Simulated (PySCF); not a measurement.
## Geometry relaxation, with input and output: C2H7F2NSi

C2H7F2NSi, computed with PBE0-D3(BJ)/def2-SVP geometry optimisation, gas phase (PySCF 2.14.0).

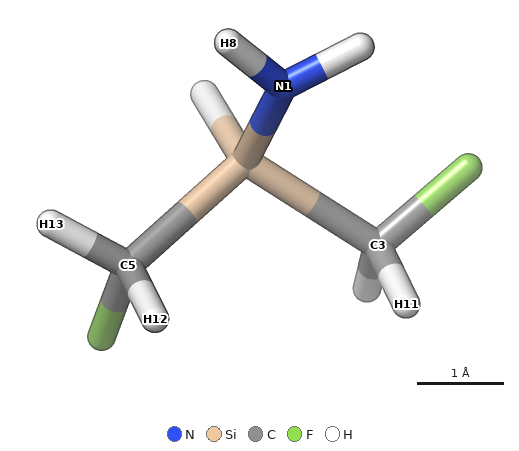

Figure 1. The structure as given in the input (stick view, seen at a tilt; atoms are numbered from 1 in the order of the input).

Input
```
{"job": {"xc": "PBE0", "basis": "def2-SVP", "d3": "d3bj", "grid": 1, "shake": 0.01, "kind": "geom"}, "charge": 0, "multiplicity": 1}
N      1.768470     0.036490     0.426950
Si     0.071660    -0.266690     0.659020
C     -0.795770     1.446530     0.536820
F     -0.193910     2.307790     1.481290
C     -0.470460    -1.353500    -0.831280
F     -1.842030    -1.520280    -0.800610
H      2.163550     0.834570     0.925520
H      2.429780    -0.684620     0.345670
H     -0.349390    -0.913250     1.925780
H     -1.847430     1.403600     0.770010
H     -0.644080     1.931390    -0.414370
H     -0.225460    -0.902290    -1.783680
H     -0.059110    -2.336630    -0.794540
```

The first line tells a small driver script what to run in PySCF; the rest is the geometry in Å.

Run as:
```bash
OMP_NUM_THREADS=1 python <driver script> task.json out
```

What the program printed
```
step   0  E = -623.54263406  max force = 0.028853
step   1  E = -623.54708644  max force = 0.010359
step   2  E = -623.54819565  max force = 0.002860
step   3  E = -623.54845552  max force = 0.001921
step   4  E = -623.54861925  max force = 0.001509
step   5  E = -623.54866663  max force = 0.001317
step   6  E = -623.54869800  max force = 0.000932
step   7  E = -623.54872401  max force = 0.001344
step   8  E = -623.54874437  max force = 0.001811
step   9  E = -623.54875813  max force = 0.001733
step  10  E = -623.54877371  max force = 0.000585
step  11  E = -623.54877857  max force = 0.000773
step  12  E = -623.54878053  max force = 0.000908
step  13  E = -623.54878532  max force = 0.000729
step  14  E = -623.54878996  max force = 0.000143
optimisation converged
```

Trajectory as extended XYZ (Å, eV, eV/Å), 8 of the 15 frames kept, from step=0 to step=14
```
13
Properties=species:S:1:pos:R:3:forces:R:3 step=0 energy=-16967.45932
N     1.7685    0.0365    0.4269   -1.2302   1.4837   0.4140
Si    0.0717   -0.2667    0.6590    0.1293   0.3855  -0.9639
C    -0.7958    1.4465    0.5368    1.3212  -0.0117   1.1899
F    -0.1939    2.3078    1.4813   -0.1328  -0.4452  -0.1402
C    -0.4705   -1.3535   -0.8313   -0.8968   0.8302   0.8825
F    -1.8420   -1.5203   -0.8006   -0.5079   0.1194   0.1502
H     2.1635    0.8346    0.9255   -0.0851  -0.1730  -0.1269
H     2.4298   -0.6846    0.3457    1.0447  -1.2370  -0.0863
H    -0.3494   -0.9133    1.9258   -0.0623  -0.1166   0.1928
H    -1.8474    1.4036    0.7700   -0.8722  -0.1200   0.0135
H    -0.6441    1.9314   -0.4144   -0.0480   0.0876  -0.9413
H    -0.2255   -0.9023   -1.7837    0.4499   0.3703  -0.5789
H    -0.0591   -2.3366   -0.7945    0.8903  -1.1732  -0.0055
13
Properties=species:S:1:pos:R:3:forces:R:3 step=2 energy=-16967.61065
N     1.7530   -0.1381    0.2828    0.0650  -0.0164  -0.0404
Si    0.0529   -0.3201    0.5427   -0.0179   0.0614   0.1471
C    -0.5520    1.4620    0.8095   -0.0286  -0.0828  -0.1135
F     0.2063    2.0040    1.8366    0.0592   0.0411   0.0879
C    -0.7278   -1.1496   -0.9723    0.1267  -0.0310  -0.0410
F    -2.0995   -1.2005   -0.8296   -0.1050   0.0076   0.0369
H     2.1980    0.5847    0.8413    0.0098   0.0078  -0.0128
H     2.3748   -0.9331    0.1803   -0.0529   0.0010   0.0345
H    -0.3573   -1.1244    1.7411    0.0033   0.0056  -0.0169
H    -1.6193    1.5229    1.0812   -0.0102  -0.0267  -0.0228
H    -0.3983    2.0755   -0.0962   -0.0269  -0.0125  -0.0190
H    -0.4742   -0.6180   -1.9069   -0.0092   0.0202   0.0099
H    -0.3401   -2.1815   -1.0739   -0.0133   0.0248  -0.0500
13
Properties=species:S:1:pos:R:3:forces:R:3 step=4 energy=-16967.62218
N     1.7815   -0.1572    0.2905   -0.0421   0.0642   0.0202
Si    0.0806   -0.3250    0.5689   -0.0024  -0.0565  -0.0776
C    -0.5705    1.4388    0.7834    0.0542   0.0558   0.0717
F     0.1526    2.0429    1.8063   -0.0390  -0.0040  -0.0321
C    -0.7181   -1.1210   -0.9577   -0.0259   0.0008   0.0227
F    -2.0905   -1.1702   -0.7740    0.0039  -0.0034  -0.0006
H     2.2432    0.5733    0.8253    0.0089  -0.0069  -0.0145
H     2.3764   -0.9750    0.2309    0.0388  -0.0353   0.0231
H    -0.3217   -1.1299    1.7668    0.0031   0.0030   0.0072
H    -1.6434    1.4615    1.0378   -0.0151  -0.0145  -0.0024
H    -0.4355    2.0308   -0.1392    0.0087  -0.0087  -0.0133
H    -0.4942   -0.5397   -1.8699   -0.0024   0.0208   0.0003
H    -0.3439   -2.1457   -1.1325    0.0093  -0.0153  -0.0047
13
Properties=species:S:1:pos:R:3:forces:R:3 step=6 energy=-16967.62432
N     1.7954   -0.1516    0.3039    0.0075  -0.0479  -0.0078
Si    0.0933   -0.3321    0.5696    0.0034   0.0187   0.0013
C    -0.5795    1.4269    0.7711    0.0046   0.0030   0.0242
F     0.1096    2.0585    1.7970   -0.0113  -0.0107  -0.0116
C    -0.7135   -1.1176   -0.9576   -0.0270   0.0071   0.0006
F    -2.0829   -1.1814   -0.7511    0.0231  -0.0061  -0.0043
H     2.2473    0.5966    0.8219   -0.0121   0.0183  -0.0021
H     2.3960   -0.9696    0.2888    0.0002   0.0218   0.0087
H    -0.3036   -1.1371    1.7693    0.0005  -0.0084  -0.0044
H    -1.6580    1.4266    1.0047    0.0000   0.0042  -0.0091
H    -0.4413    2.0082   -0.1585    0.0023   0.0032   0.0019
H    -0.5117   -0.5088   -1.8577   -0.0008  -0.0090  -0.0026
H    -0.3345   -2.1347   -1.1650    0.0097   0.0056   0.0051
13
Properties=species:S:1:pos:R:3:forces:R:3 step=8 energy=-16967.62559
N     1.8024   -0.1199    0.3331    0.0411  -0.0613  -0.0120
Si    0.0998   -0.3368    0.5653   -0.0036   0.0581   0.0763
C    -0.6060    1.4123    0.7572   -0.0602  -0.0694  -0.0931
F     0.0260    2.0570    1.8056    0.0414   0.0156   0.0529
C    -0.6865   -1.1327   -0.9666    0.0275   0.0086  -0.0144
F    -2.0492   -1.2528   -0.7502   -0.0079  -0.0032  -0.0047
H     2.2104    0.6759    0.8156   -0.0137   0.0167  -0.0009
H     2.4335   -0.9131    0.3925   -0.0294   0.0290  -0.0071
H    -0.2941   -1.1528    1.7587   -0.0003  -0.0075  -0.0116
H    -1.6939    1.3892    0.9433    0.0066   0.0121  -0.0004
H    -0.4421    1.9944   -0.1686   -0.0079   0.0093   0.0140
H    -0.5160   -0.5060   -1.8611    0.0012  -0.0161  -0.0017
H    -0.2678   -2.1311   -1.1881    0.0051   0.0083   0.0027
13
Properties=species:S:1:pos:R:3:forces:R:3 step=10 energy=-16967.62638
N     1.7966   -0.0910    0.3563   -0.0071   0.0301   0.0012
Si    0.0948   -0.3324    0.5679   -0.0026  -0.0085   0.0043
C    -0.6397    1.4041    0.7473   -0.0134  -0.0070  -0.0285
F    -0.0321    2.0469    1.8142    0.0076   0.0074   0.0118
C    -0.6476   -1.1503   -0.9744    0.0223  -0.0014  -0.0029
F    -2.0093   -1.3114   -0.7825   -0.0118   0.0002  -0.0004
H     2.1754    0.7341    0.8129    0.0076  -0.0071   0.0025
H     2.4454   -0.8643    0.4513   -0.0001  -0.0114   0.0018
H    -0.3015   -1.1582    1.7531   -0.0013   0.0039   0.0015
H    -1.7306    1.3730    0.9113    0.0007  -0.0032   0.0086
H    -0.4619    1.9967   -0.1688   -0.0059  -0.0018  -0.0004
H    -0.4801   -0.5275   -1.8717    0.0084   0.0036   0.0014
H    -0.1925   -2.1361   -1.1804   -0.0045  -0.0048  -0.0011
13
Properties=species:S:1:pos:R:3:forces:R:3 step=12 energy=-16967.62657
N     1.7937   -0.0691    0.3758   -0.0159   0.0297   0.0057
Si    0.0925   -0.3280    0.5724    0.0045  -0.0278  -0.0339
C    -0.6700    1.3968    0.7350    0.0259   0.0353   0.0467
F    -0.0693    2.0526    1.8011   -0.0196  -0.0091  -0.0305
C    -0.6132   -1.1614   -0.9785   -0.0108  -0.0082   0.0029
F    -1.9784   -1.3295   -0.8144    0.0084   0.0046   0.0010
H     2.1636    0.7603    0.8315    0.0035  -0.0053   0.0084
H     2.4451   -0.8389    0.4813    0.0123  -0.0089   0.0018
H    -0.3072   -1.1528    1.7568   -0.0019   0.0025   0.0050
H    -1.7596    1.3512    0.9028   -0.0053  -0.0069   0.0008
H    -0.5020    1.9899   -0.1821   -0.0021  -0.0053  -0.0091
H    -0.4299   -0.5418   -1.8749    0.0038   0.0041   0.0000
H    -0.1489   -2.1456   -1.1704   -0.0026  -0.0047   0.0011
13
Properties=species:S:1:pos:R:3:forces:R:3 step=14 energy=-16967.62683
N     1.7954   -0.0541    0.3887    0.0046  -0.0053   0.0008
Si    0.0951   -0.3285    0.5721    0.0018   0.0018   0.0015
C    -0.6825    1.3916    0.7274    0.0026   0.0000   0.0073
F    -0.0896    2.0602    1.7882   -0.0014   0.0000  -0.0046
C    -0.5991   -1.1676   -0.9808    0.0017   0.0012  -0.0037
F    -1.9651   -1.3333   -0.8228    0.0017   0.0025   0.0013
H     2.1553    0.7750    0.8530   -0.0042   0.0016   0.0058
H     2.4516   -0.8199    0.4984   -0.0010   0.0061  -0.0040
H    -0.3059   -1.1523    1.7571   -0.0010  -0.0022  -0.0017
H    -1.7717    1.3340    0.8954   -0.0004   0.0007  -0.0012
H    -0.5214    1.9796   -0.1944   -0.0031  -0.0019  -0.0025
H    -0.4104   -0.5482   -1.8764    0.0005  -0.0041  -0.0012
H    -0.1353   -2.1528   -1.1692   -0.0017  -0.0003   0.0022
```

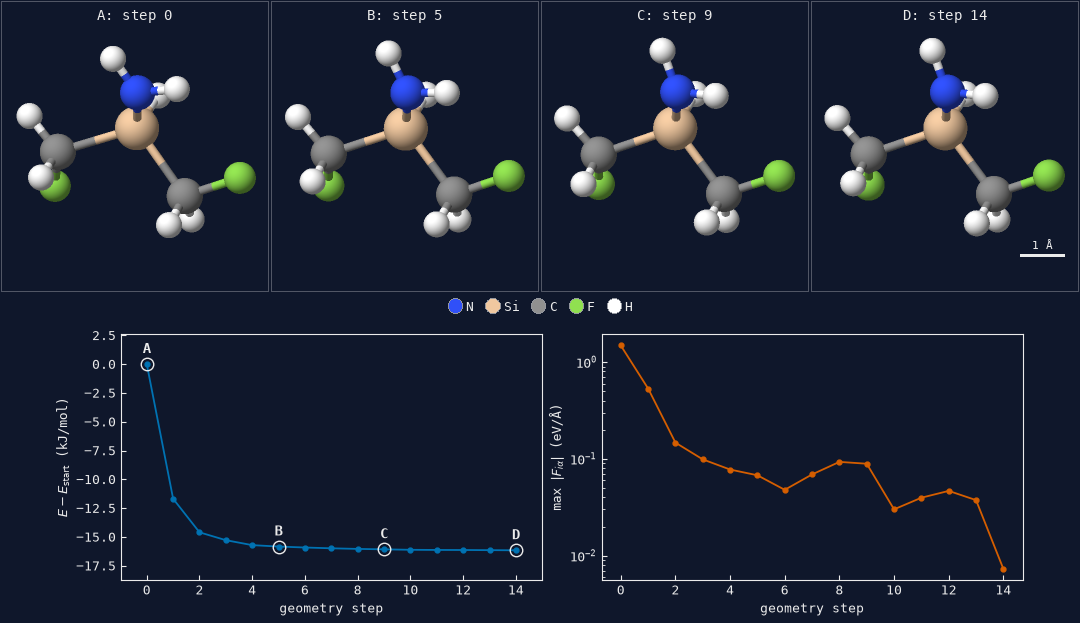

Figure 2. Frames of the relaxation (ball-and-stick view, seen at a tilt) above the curves, on which the letters mark them (steps are counted from 0).

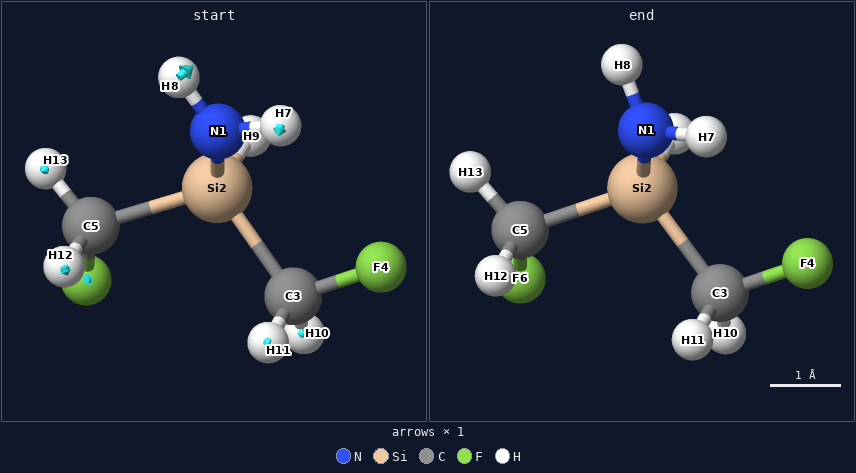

Figure 3. Before (left) and after (right) the relaxation, at one scale (ball-and-stick view, seen at a tilt). The teal arrows give the displacements, at true length. Over 14 geometry steps the energy falls by 16.2 kJ/mol. Largest force component: 1.5 eV/Å at the start, 0.0073 eV/Å at the end. The atom that moves furthest after the best rigid fit is H8 (0.30 Å). By element the largest moves are H 0.30 Å, F 0.13 Å, C 0.07 Å, Si 0.05 Å, N 0.02 Å. Distances before and after: C5–H13 1.066 → 1.105 Å, N1–H8 0.982 → 1.014 Å, Si2–C3 1.924 → 1.894 Å, C3–H11 1.078 → 1.105 Å. Among the angles that change: N1–Si2–C5 105.7° → 110.0°, F4–C3–H11 104.8° → 108.6°, F6–C5–H13 105.7° → 109.1°. (Atoms are counted from 1 in the order of the input.)

Results in brief

| quantity | value |
| --- | --- |
| outcome | converged |
| total energy | −623.548790 hartree |
| dipole moment | 2.15 D |
| point group | C1 |
| hardware | 1 CPU thread, shared host |
| wall time | 2.2 min |
| peak memory | 0.52 GiB |

Hardware: one thread of Intel Xeon Platinum 8259CL. The machine was shared with other jobs.
